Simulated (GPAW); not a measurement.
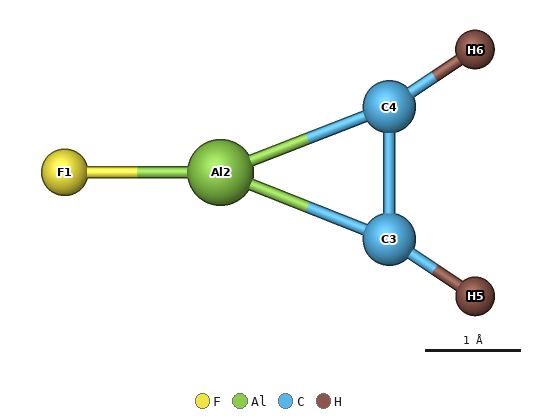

**Figure 1.** The structure as given in the input (ball-and-stick view, seen on its broad side; atoms are numbered from 1 in the order of the input). Sticks mark near contacts. Bond lengths as drawn: Al–C 1.92 Å, Al–F 1.65 Å, C–C 1.39 Å and C–H 1.09 Å.

**C$_{2}$H$_{2}$AlF: calculation of the molecule and its ions (part 1 of 2)**

C$_{2}$H$_{2}$AlF, computed with LDA (PW92)/real-space grid, scalar-relativistic datasets (GPAW 26.7.0).

The geometry comes from this level: GFN2-xTB.

The input (calc.py)
```python
from ase.io import read
from gpaw import GPAW

# Geometry
atoms = read('c2h2alf.xyz')
atoms.center(vacuum=5.0)

energies = {}
for name, charge, unpaired in [('neutral', 0, 0), ('oxidised', 1, 1), ('reduced', -1, 1)]:
    atoms.set_initial_magnetic_moments([unpaired / len(atoms)] * len(atoms))
    calc = GPAW(mode='fd',
                poissonsolver={'name': 'MomentCorrectionPoissonSolver', 'poissonsolver': 'fast', 'moment_corrections': 4},
                charge=charge,
                setups={'F': 'v2'},
                xc='LDA',
                maxiter=60,
                h=0.2,
                symmetry='off',
                eigensolver={'name': 'ppcg', 'niter': 2},
                occupations={'name': 'fermi-dirac', 'width': 0.0, 'fixmagmom': unpaired > 0},
                txt='-')
    atoms.calc = calc
    energies[name] = atoms.get_potential_energy()
    print(f'{name:10} {energies[name]:12.5f} eV')

ip = energies['oxidised'] - energies['neutral']
print(f'Vertical IP: {ip:.3f} eV')
ea = energies['neutral'] - energies['reduced']
print(f'Vertical EA             {ea:.3f} eV')
```

File c2h2alf.xyz
```
6

F     -1.815710    -1.830150     1.264150
Al    -0.772180    -0.776170     0.537210
C      0.899820    -0.020950    -0.028180
C     -0.178720     0.743700    -0.472200
H      1.939290     0.230760    -0.236940
H     -0.072510     1.652800    -1.064050
```

Run as:
```bash
python3 calc.py
```

Output
```
__  _  _
 | _ |_)|_||  |
 |__||  | ||/\| - 26.7.0

units:  Angstrom and eV
cores:  1
OpenMP: False

Versions:
  Python: 3.12.14
  ASE:    3.29.0
  Numpy:  2.5.5
  Scipy:  1.18.1
  Libxc:  7.0.0

        _gpaw.cpython-312-x86_64-linux-gnu.so

Input parameters:
  mode=FD(),
  charge=0.0,
  eigensolver=PPCG(niter=2, min_niter=1, max_buffer_mem=209715200, blocksize=None, rr_modulo=5, include_cg=True, promote_inner_dtype=False, tolerances=None),
  h=0.2,
  maxiter=60,
  occupations=Occupations(name='fermi-dirac', width=0.0, fixmagmom=False),
  poissonsolver=PoissonSolver(name='MomentCorrectionPoissonSolver', poissonsolver='fast', moment_corrections=4),
  setups={'F': 'v2'},
  symmetry=Symmetry(point_group=False, time_reversal=False),
  xc=XC(name='LDA')

Diagonalizing LCAO Hamiltonian
Converting LCAO to fd mode
         .---------------------------------.
        /|                                 |
       / |                                 |
      /  |                                 |
     /   |                                 |
    /    |                                 |
   /     |                                 |
  /      |                                 |
 *       |                                 |
 |       |                                 |
 |       |                                 |
 |       |      F   Al                     |
 |       |            CHC  H               |
 |       |                                 |
 |       |                                 |
 |       .---------------------------------.
 |      /                                 /
 |     /                                 /
 |    /                                 /
 |   /                                 /
 |  /                                 /
 | /                                 /
 |/                                 /
 *---------------------------------*

Atoms  # Å, Bohr magnetons
|   | symbol |        x |        y |        z |    initial magnetic moments |
|---|--------|----------|----------|----------|-----------------------------|
| 0 |      F | 5.000000 | 5.000000 | 7.328200 | ( 0.0000,  0.0000,  0.0000) |
| 1 |     Al | 6.043530 | 6.053980 | 6.601260 | ( 0.0000,  0.0000,  0.0000) |
| 2 |      C | 7.715530 | 6.809200 | 6.035870 | ( 0.0000,  0.0000,  0.0000) |
| 3 |      C | 6.636990 | 7.573850 | 5.591850 | ( 0.0000,  0.0000,  0.0000) |
| 4 |      H | 8.755000 | 7.060910 | 5.827110 | ( 0.0000,  0.0000,  0.0000) |
| 5 |      H | 6.743200 | 8.482950 | 5.000000 | ( 0.0000,  0.0000,  0.0000) |

Unit cell  # Å
| periodic |         x |         y |         z |   lengths |    angles |
|----------|-----------|-----------|-----------|-----------|-----------|
|       no | 13.755000 |  0.000000 |  0.000000 | 13.755000 | 90.000000 |
|       no |  0.000000 | 13.482950 |  0.000000 | 13.482950 | 90.000000 |
|       no |  0.000000 |  0.000000 | 12.328200 | 12.328200 | 90.000000 |

Number of symmetries: 1
Symmetry operations  # r_c * U_cc + t_c -> r_c
|   | kind |            matrix            |
|---|------|------------------------------|
| 0 |  E   |  1, 0, 0,  0, 1, 0,  0, 0, 1 |

BZ-sampling:
  Number of BZ points: 1
  Number of IBZ points: 1

  Monkhorst-Pack size: [1, 1, 1]
  Monkhorst-Pack shift: [0, 0, 0]

K-points  # in reciprocal-cell coordinates
|   |                                coordinates |     weight |
|---|--------------------------------------------|------------|
| 0 | (  0.00000000,   0.00000000,   0.00000000) | 1.00000000 |

Uniform wave function grid shape: (np.int64(67), np.int64(67), np.int64(59))
Spin-components: 1 (collinear spins)
Bands:           16
Projectors:      26
Spin-degeneracy: 2
Datatype:        float64

  Storage: CPU
  Wave functions: 33_900_928 bytes (33_900_928 per core)

Parallelization:
  kpt:    1
  domain: 1
  band:   1

Density:
  Valence electrons: 20.0
  Components: 1
  Grid points: [68 68 60]
  Charge: 0.0  # |e|

Potential:
  Grid points: [68 68 60]

species:
  F:
    name:    Fluorine
    Z:       9.0
    valence: 7
    core:    2
    charge:  0.0  # [|e|]
    file:    F.v2.LDA.gz
    compensation charges:
      type: gauss
      rc: 0.19  # [Å]
      lmax: 2
    cutoffs:
      filter: 0.74  # [Å]
      core: 0.75  # [Å]
    projectors
    | kind |    occ | energy [eV] | rcut [Å] |
    |------|--------|-------------|----------|
    |   2s |  2.000 |     -29.649 |    0.635 |
    |   2p |  5.000 |     -11.295 |    0.741 |
    |    s |        |      -2.437 |    0.635 |
    |    p |        |      15.916 |    0.741 |
    |    d |        |       0.000 |    0.741 |

    Using partial waves for F as LCAO basis

  Al:
    name:    Aluminium
    Z:       13.0
    valence: 3
    core:    10
    charge:  0.0  # [|e|]
    file:    Al.LDA.gz
    compensation charges:
      type: gauss
      rc: 0.34  # [Å]
      lmax: 2
    cutoffs:
      filter: 1.91  # [Å]
      core: 2.36  # [Å]
    projectors
    | kind |    occ | energy [eV] | rcut [Å] |
    |------|--------|-------------|----------|
    |   3s |  2.000 |      -7.830 |    1.085 |
    |   3p |  1.000 |      -2.783 |    1.085 |
    |    s |        |      19.382 |    1.085 |
    |    p |        |      24.428 |    1.085 |
    |    d |        |       0.000 |    1.085 |

    Using partial waves for Al as LCAO basis

  C:
    name:    Carbon
    Z:       6.0
    valence: 4
    core:    2
    charge:  0.0  # [|e|]
    file:    C.LDA.gz
    compensation charges:
      type: gauss
      rc: 0.20  # [Å]
      lmax: 2
    cutoffs:
      filter: 1.14  # [Å]
      core: 1.14  # [Å]
    projectors
    | kind |    occ | energy [eV] | rcut [Å] |
    |------|--------|-------------|----------|
    |   2s |  2.000 |     -13.639 |    0.635 |
    |   2p |  2.000 |      -5.414 |    0.635 |
    |    s |        |      13.573 |    0.635 |
    |    p |        |      21.797 |    0.635 |
    |    d |        |       0.000 |    0.635 |

    Using partial waves for C as LCAO basis

  H:
    name:    Hydrogen
    Z:       1.0
    valence: 1
    core:    0
    charge:  0.0  # [|e|]
    file:    H.LDA.gz
    compensation charges:
      type: gauss
      rc: 0.15  # [Å]
      lmax: 2
    cutoffs:
      filter: 0.85  # [Å]
      core: 0.53  # [Å]
    projectors
    | kind |    occ | energy [eV] | rcut [Å] |
    |------|--------|-------------|----------|
    |   1s |  1.000 |      -6.353 |    0.476 |
    |    s |        |      20.858 |    0.476 |
    |    p |        |       0.000 |    0.476 |

    Using partial waves for H as LCAO basis

Reference energy: -11339.328797  # eV

eigensolver:
  PPCG
  Converge bands: occupied
  niter=2

density mixing:
  MSR1-Mixer
  Pratt-step length: 0.05
  Maximum mixing coefficient: 0.75
  Old densities: 10
  SVD Regularization: 0.005
  Good broyden scale: 1.0
  Trust region scale: 1.0
  Backstep threshold: 4.0
  History deletion threshold: 6.0
  Fourier metric: weight=20.0, sigma=0.015

occupation numbers:
  # Zero width

FastPoissonSolver using
    Stencil: 6*3+1=19 point O(h^6) finite-difference Laplacian
    FFT axes: []
    FST axes: [np.int64(2), np.int64(0), np.int64(1)]

    1 moment corrections:
      [center] range(0, 4)
xc functional:
  name: None
interpolation: tri-quintic # 5. degree polynomial

Initialization done in: 8.181 s

convergence criteria:
- Maximum [total energy] change in last 3 cyles: 0.0005 eV / valence electron
- Maximum integral of absolute [dens]ity change: 0.0001 electrons / valence electron
- Maximum integral of absolute [eigenst]ate change: 4e-08 eV^2 / valence electron
maximum number of iterations: 60

SCF iterations
|iter     |     time |      energy | eigst |  dens |
|---------|----------|-------------|-------|-------|
|iter:   1| 00:00:10 |  -38.670365 | +1.03 |       |
|iter:   2| 00:00:12 |  -37.524198 | -0.17 | -0.61 |
|iter:   3| 00:00:15 |  -33.491073 | +0.44 | -0.65 |
|iter:   4| 00:00:16 |  -33.319928 | -0.02 | -1.20 |
|iter:   5| 00:00:19 |  -33.273016 | -1.06 | -1.45 |
|iter:   6| 00:00:22 |  -33.265515 | -1.52 | -1.88 |
|iter:   7| 00:00:25 |  -33.265226c| -2.61 | -2.52 |
|iter:   8| 00:00:27 |  -33.265295c| -3.34 | -2.75 |
|iter:   9| 00:00:29 |  -33.265293c| -4.05 | -3.35 |
|iter:  10| 00:00:31 |  -33.265294c| -4.80 | -3.73 |
|iter:  11| 00:00:33 |  -33.265294c| -5.50 | -4.11c|
|iter:  12| 00:00:35 |  -33.265294c| -6.17 | -4.78c|
|iter:  13| 00:00:37 |  -33.265294c| -6.73 | -5.17c|
|iter:  14| 00:00:39 |  -33.265294c| -7.27 | -5.59c|
|iter:  15| 00:00:41 |  -33.265294c| -7.79c| -5.82c|

Converged in 15 steps
SCF loop duration: 32.518 s (2.168 s/step)
Energy contributions relative to reference atoms: (reference = -11339.328797)

Energy contributions:
  Kinetic:          28.560911
  Coulomb:         -29.882129
  Zero:              0.514645
  External:          0.000000
  Xc:              -32.458721
  Entropy:           0.000000
  Spinorbit:         0.000000
  ----------------------------
  Free energy:     -33.265294
  Extrapolated:    -33.265294

dipole moment: (0.080409, 0.080270, -0.052933)  # |e|*Ang

Fermi level: -4.245
Eigenvalues  # (at kpt = [0.000, 0.000, 0.000])
| band index |      eig [eV] | occ [0-2] |
|------------|---------------|-----------|
|          0 |       -28.993 |     2.000 |
|        ... |               |           |
|          2 |       -12.969 |     2.000 |
|          3 |       -12.116 |     2.000 |
|          4 |       -11.442 |     2.000 |
|          5 |       -10.467 |     2.000 |
|          6 |       -10.404 |     2.000 |
|          7 |        -7.852 |     2.000 |
|          8 |        -7.443 |     2.000 |
|          9 |        -5.743 |     2.000 |
|         10 |        -2.747 |     0.000 |
|         11 |        -1.681 |     0.000 |
|         12 |        -1.243 |     0.000 |
|         13 |        -0.118 |     0.000 |
|         14 |         0.068 |     0.000 |
|         15 |         1.057 |     0.000 |

Gap: 2.996 eV
Transition (v -> c):
  (s=0, k=0, n=9, [0.00, 0.00, 0.00]) -> (s=0, k=0, n=10, [0.00, 0.00, 0.00])
No difference between direct/indirect transitions
vacuum-level: 0.000  # V
neutral       -33.26529 eV
  __  _  _
 | _ |_)|_||  |
 |__||  | ||/\| - 26.7.0

units:  Angstrom and eV
cores:  1
OpenMP: False

Versions:
  Python: 3.12.14
  ASE:    3.29.0
  Numpy:  2.5.5
  Scipy:  1.18.1
  Libxc:  7.0.0

        _gpaw.cpython-312-x86_64-linux-gnu.so

Input parameters:
  mode=FD(),
  charge=1,
  eigensolver=PPCG(niter=2, min_niter=1, max_buffer_mem=209715200, blocksize=None, rr_modulo=5, include_cg=True, promote_inner_dtype=False, tolerances=None),
  h=0.2,
  maxiter=60,
  occupations=Occupations(name='fermi-dirac', width=0.0, fixmagmom=True),
  poissonsolver=PoissonSolver(name='MomentCorrectionPoissonSolver', poissonsolver='fast', moment_corrections=4),
  setups={'F': 'v2'},
  symmetry=Symmetry(point_group=False, time_reversal=False),
  xc=XC(name='LDA')

timing:  # [seconds]
  Total: 40.710  # ━━━━━━━━━━━━━━━━━━━━━━━━━━━━━━━━━━━━━━━━━━━━━━━━━━━━━━━━━━
  Init:   8.180  # ━━━━━━━━━━━╸
  SCF:   32.518  # ━━━━━━━━━━━━━━━━━━━━━━━━━━━━━━━━━━━━━━━━━━━━━━╸

Max RSS: 866.023  # MiB

Diagonalizing LCAO Hamiltonian
Converting LCAO to fd mode
         .---------------------------------.
        /|                                 |
       / |                                 |
      /  |                                 |
     /   |                                 |
    /    |                                 |
   /     |                                 |
  /      |                                 |
 *       |                                 |
 |       |                                 |
 |       |                                 |
 |       |      F   Al                     |
 |       |            CHC  H               |
 |       |                                 |
 |       |                                 |
 |       .---------------------------------.
 |      /                                 /
 |     /                                 /
 |    /                                 /
 |   /                                 /
 |  /                                 /
 | /                                 /
 |/                                 /
 *---------------------------------*

Atoms  # Å, Bohr magnetons
|   | symbol |        x |        y |        z |    initial magnetic moments |
|---|--------|----------|----------|----------|-----------------------------|
| 0 |      F | 5.000000 | 5.000000 | 7.328200 | ( 0.0000,  0.0000,  0.1667) |
| 1 |     Al | 6.043530 | 6.053980 | 6.601260 | ( 0.0000,  0.0000,  0.1667) |
| 2 |      C | 7.715530 | 6.809200 | 6.035870 | ( 0.0000,  0.0000,  0.1667) |
| 3 |      C | 6.636990 | 7.573850 | 5.591850 | ( 0.0000,  0.0000,  0.1667) |
| 4 |      H | 8.755000 | 7.060910 | 5.827110 | ( 0.0000,  0.0000,  0.1667) |
| 5 |      H | 6.743200 | 8.482950 | 5.000000 | ( 0.0000,  0.0000,  0.1667) |

Unit cell  # Å
| periodic |         x |         y |         z |   lengths |    angles |
|----------|-----------|-----------|-----------|-----------|-----------|
|       no | 13.755000 |  0.000000 |  0.000000 | 13.755000 | 90.000000 |
|       no |  0.000000 | 13.482950 |  0.000000 | 13.482950 | 90.000000 |
|       no |  0.000000 |  0.000000 | 12.328200 | 12.328200 | 90.000000 |

Number of symmetries: 1
Symmetry operations  # r_c * U_cc + t_c -> r_c
|   | kind |            matrix            |
|---|------|------------------------------|
| 0 |  E   |  1, 0, 0,  0, 1, 0,  0, 0, 1 |

BZ-sampling:
  Number of BZ points: 1
  Number of IBZ points: 1

  Monkhorst-Pack size: [1, 1, 1]
  Monkhorst-Pack shift: [0, 0, 0]

K-points  # in reciprocal-cell coordinates
|   |                                coordinates |     weight |
|---|--------------------------------------------|------------|
| 0 | (  0.00000000,   0.00000000,   0.00000000) | 1.00000000 |

Uniform wave function grid shape: (np.int64(67), np.int64(67), np.int64(59))
Spin-components: 2 (collinear spins)
Bands:           16
Projectors:      26
Spin-degeneracy: 1
Datatype:        float64

  Storage: CPU
  Wave functions: 67_801_856 bytes (67_801_856 per core)

Parallelization:
  kpt:    1
  domain: 1
  band:   1

Density:
  Valence electrons: 20.0
  Components: 2
  Grid points: [68 68 60]
  Charge: 1.0  # |e|

Potential:
  Grid points: [68 68 60]
```

The GPAW run behind this (6 atoms in its input) took 3.6 min of wall time on one thread of Intel Xeon Platinum 8375C (Ice Lake). The host was shared, so the time is rough.
